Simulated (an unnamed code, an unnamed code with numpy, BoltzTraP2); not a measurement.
# Carriers in SrTlBr3 (invented, started as perovskite), part 3 of 4

Aim: where do the bands of SrTlBr3 (invented, started as perovskite) have their extrema, how heavy are electrons and holes, and what Seebeck coefficient follows?

unnamed code; DFT LDA, scalar-relativistic, plane waves, PAW.

So far, gap on the ground-state mesh (eV): step 2 (a first look on a coarse mesh) 2.76; step 3 (relaxing cell and atoms, smearing width 0.02 eV) 2.96; step 7 (smearing width 0.01 eV, other band count) 2.96.

## (8) Boltzmann transport at constant relaxation time

The bands are interpolated by star functions and summed on a fine mesh. With rigid bands and one relaxation time τ, the Seebeck coefficient is free of τ and the conductivities scale with it.

This step: DFT LDA, scalar-relativistic, plane waves, PAW (unnamed code with numpy post-processing).

Numbers from this step:

```
hole density-of-states mass at 300 K     : 8.17 m_e, all valleys
electron density-of-states mass at 300 K : 1.02 m_e, all valleys; rough where light
gap used                                 : 2.96 eV
```

Rigid bands, constant relaxation time; rows that the mesh does not resolve are left out; x, y and z agree. Transport, by row, the first 40 of 48 rows:

```
T (K)  doping (cm^-3, + holes)  mu - E_VBM (eV)  S x (uV/K)  sigma/tau x (1/(Ω m s))  kappa_e/tau x (W/(m K s))  S² sigma/tau x (W/(m K² s))  R_H, B along z (cm³/C)  Lorenz number (1e-8 V²/K²)  conductivity mass (m_e)  minority/majority carriers  mean S with tau ~ 1/DOS (uV/K)
  300                 -1.00e21            3.242       -45.2                  3.67e19                    2.88e14                      7.49e10                -0.00539                        2.62                    0.767                    2.00e-55                            17.9
  300                 -3.00e20            3.105       -68.6                  1.43e19                    9.67e13                      6.74e10                 -0.0204                        2.25                    0.591                    1.40e-52                           -32.5
  300                 -1.00e20            3.026      -124.4                  5.27e18                    3.24e13                      8.16e10                 -0.0617                        2.05                    0.535                    8.50e-51                             -84
  300                 -3.00e19            2.974      -209.7                  1.64e18                    9.37e12                      7.23e10                  -0.206                         1.9                    0.514                    2.20e-49                          -163.6
  300                 -1.00e19            2.939      -298.4                  5.54e17                    3.06e12                      4.93e10                  -0.619                        1.84                    0.509                    2.50e-48                          -249.7
  300                 -3.00e18            2.905        -400                  1.67e17                    9.12e11                      2.67e10                   -2.06                        1.82                    0.507                    3.10e-47                          -350.1
  300                 -1.00e18            2.876        -494                  5.57e16                    3.03e11                      1.36e10                   -6.19                        1.82                    0.506                    2.80e-46                          -443.8
  300                 -1.00e17            2.816      -692.1                  5.57e15                    3.03e10                       2.67e9                   -61.9                        1.81                    0.506                    2.90e-44                          -641.8
  300                  1.00e17           0.2243       919.5                  1.52e15                     6.69e9                       1.29e9                    50.5                        1.47                     1.85                    2.90e-44                           911.7
  300                  1.00e18           0.1648       721.1                  1.52e16                    6.70e10                       7.92e9                    5.05                        1.47                     1.85                    2.90e-46                           713.3
  300                  3.00e18           0.1363       626.5                  4.57e16                    2.01e11                      1.79e10                    1.68                        1.47                     1.85                    3.20e-47                           618.6
  300                  1.00e19            0.105       522.7                  1.52e17                    6.71e11                      4.16e10                   0.505                        1.47                     1.85                    2.80e-48                           514.9
  300                  3.00e19           0.0762       428.1                  4.56e17                    2.02e12                      8.36e10                   0.168                        1.48                     1.85                    3.10e-49                           420.4
  300                  1.00e20           0.0436       324.7                  1.52e18                    6.81e12                      1.60e11                  0.0506                         1.5                     1.86                    2.60e-50                           317.3
  300                  3.00e20           0.0109         231                  4.50e18                    2.11e13                      2.40e11                  0.0169                        1.56                     1.88                    2.50e-51                           224.4
  300                  1.00e21          -0.0365       132.4                  1.45e19                    7.66e13                      2.54e11                 0.00513                        1.76                     1.94                    1.20e-52                           127.9
  600                 -1.00e21            3.214       -90.9                  3.46e19                    4.90e14                      2.86e11                -0.00509                        2.36                    0.814                    1.30e-27                            -5.1
  600                 -3.00e20             3.08      -135.7                  1.31e19                    1.73e14                      2.40e11                 -0.0201                        2.21                    0.648                    5.50e-26                           -69.4
  600                 -1.00e20            2.991      -207.4                  4.75e18                    5.78e13                      2.04e11                 -0.0617                        2.03                    0.594                    9.40e-25                          -145.5
  600                 -3.00e19            2.915      -302.3                  1.47e18                    1.72e13                      1.34e11                  -0.206                        1.95                    0.575                    1.40e-23                          -240.7
  600                 -1.00e19            2.854      -394.3                  4.95e17                    5.70e12                      7.70e10                   -0.62                        1.92                    0.569                    1.30e-22                          -332.7
  600                 -3.00e18            2.791      -497.1                  1.49e17                    1.71e12                      3.68e10                   -2.07                        1.91                    0.567                    1.50e-21                          -435.4
  600                 -1.00e18            2.733      -591.5                  4.97e16                    5.69e11                      1.74e10                    -6.2                        1.91                    0.567                    1.40e-20                          -529.8
  600                 -1.00e17            2.614      -789.8                  4.98e15                    5.69e10                       3.10e9                     -62                        1.91                    0.566                    1.40e-18                          -728.1
  600                  1.00e17           0.4876       981.9                  1.42e15                    1.19e10                       1.36e9                      51                         1.4                     1.99                    1.40e-18                           971.5
  600                  1.00e18           0.3685       783.5                  1.42e16                    1.19e11                       8.69e9                     5.1                         1.4                     1.99                    1.40e-20                           773.1
  600                  3.00e18           0.3117       688.8                  4.25e16                    3.56e11                      2.01e10                     1.7                         1.4                     1.99                    1.50e-21                           678.4
  600                  1.00e19           0.2493       585.1                  1.42e17                    1.19e12                      4.84e10                    0.51                         1.4                     1.99                    1.40e-22                           574.7
  600                  3.00e19           0.1921       490.4                  4.24e17                    3.57e12                      1.02e11                    0.17                         1.4                     1.99                    1.50e-23                             480
  600                  1.00e20           0.1285       386.8                  1.41e18                    1.19e13                      2.11e11                   0.051                        1.41                        2                    1.30e-24                           376.3
  600                  3.00e20           0.0677       292.4                  4.21e18                    3.63e13                      3.60e11                   0.017                        1.44                     2.01                    1.40e-25                           281.8
  600                  1.00e21          -0.0091         190                  1.38e19                    1.26e14                      4.97e11                  0.0051                        1.53                     2.05                    9.20e-27                           178.5
  900                 -1.00e21             3.18      -125.9                  3.17e19                    5.63e14                      5.03e11                -0.00473                        1.97                    0.888                    3.10e-18                           -38.6
  900                 -3.00e20            3.036      -192.8                  1.14e19                    2.07e14                      4.25e11                 -0.0193                        2.01                    0.739                    6.60e-17                            -110
  900                 -1.00e20             2.93      -272.5                  4.10e18                    7.25e13                      3.04e11                 -0.0601                        1.97                    0.688                    7.80e-16                          -193.4
  900                 -3.00e19            2.828      -370.5                  1.26e18                    2.20e13                      1.73e11                  -0.203                        1.94                     0.67                    9.60e-15                          -292.7
  900                 -1.00e19             2.74      -463.5                  4.24e17                    7.37e12                      9.11e10                   -0.61                        1.93                    0.664                    9.00e-14                          -386.1
  900                 -3.00e18            2.646      -566.6                  1.28e17                    2.21e12                      4.10e10                   -2.03                        1.93                    0.662                    1.00e-12                          -489.3
  900                 -1.00e18            2.561      -661.1                  4.26e16                    7.38e11                      1.86e10                   -6.11                        1.93                    0.662                    9.10e-12                          -583.9
  900                 -1.00e17            2.382      -859.5                  4.26e15                    7.38e10                       3.15e9                   -61.1                        1.93                    0.662                    9.10e-10                          -782.2
```

Mean of the diagonal. Seebeck coefficient against p-type doping:

```
p-type doping (cm^-3)  300 K (μV/K)  600 K (μV/K)  900 K (μV/K)
               1.0e17           920           982          1018
               1.0e18           721           784           820
               3.0e18           626           689           725
               1.0e19           523           585           621
               3.0e19           428           490           526
               1.0e20           325           387           423
               3.0e20           231           292           328
               1.0e21           132           190           225
```

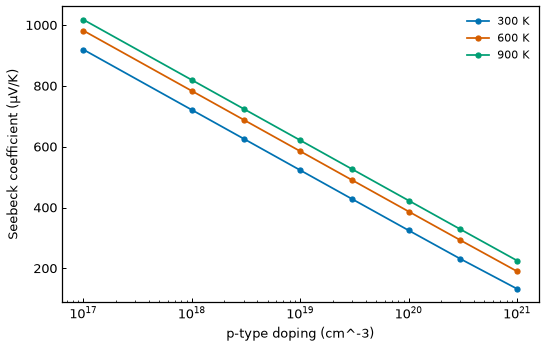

Seebeck coefficient, plotted against p-type doping.

The density of states has structure finer than the step of the table below, so its rows give means over 0.25 eV, whole bins alone (the curve runs from -1.5 to 4.46 eV). Peaks (eV: height): -1.480: 21.2, -1.160: 14.9, -1.000: 9.74, -0.540: 12.1, -0.380: 21.2, 4.280: 9.34.

The density of states by energy, zero at the valence-band maximum; means over each step:

```
energy (eV)  density of states (states/eV/cell)
      -1.25                                10.5
      -1.00                                8.11
      -0.75                                7.42
      -0.50                                12.7
      -0.25                                7.79
       0.00                                2.33
       0.25                                   0
       0.50                                   0
       0.75                                   0
       1.00                                   0
       1.25                                   0
       1.50                                   0
       1.75                                   0
       2.00                                   0
       2.25                                   0
       2.50                                   0
       2.75                                   0
       3.00                               0.266
       3.25                                2.14
       3.50                                3.06
       3.75                                3.67
       4.00                                6.17
       4.25                                7.29
```

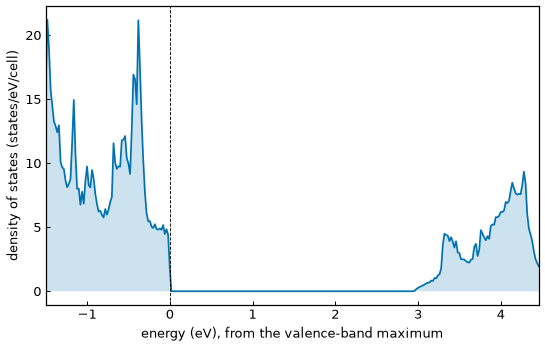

Density of states against energy.

Settings: bands on 10×10×10 points, 416 star functions (5 a point), sums on 70×70×70; no shift of the gap.

The thermal density-of-states mass of electrons, 1.0 mₑ, agrees with 0.99 mₑ from the curvature and the valley count.

Measured cost of this study's runs, whether or not they are used above (unnamed code, LDA, SrTlBr3, 5 atoms, k-mesh 4×4×4, cutoff 420 eV), all on 4 threads of Arm Neoverse V2, shared host:

| run | dense mesh | runs | wall time |
| --- | --- | --- | --- |
| SCF | – | 2 | 0.96 to 24 s each |
| cell relaxation | – | 3 | 1.8 to 6.4 s each |
| SCF, dense-mesh levels and bands, from a saved state | 10×10×10 | 1 | 5.3 s |
| SCF and states at listed k-points, from a saved state | – | 1 | 9.3 s |

(Continued in part 4 of 4.)

[Launcher and loader lines and one remark on files are left out of these logs.]

[Logs are printed without paths, hosts, clocks, repeated set-up lines and the standing remarks that a program may print on its own settings, such as how far it seeks lower states.]

[Hosts, paths, dates, database ids (printed as entryN), source tags and the programs' standing remarks are cut or masked in the printed files.]
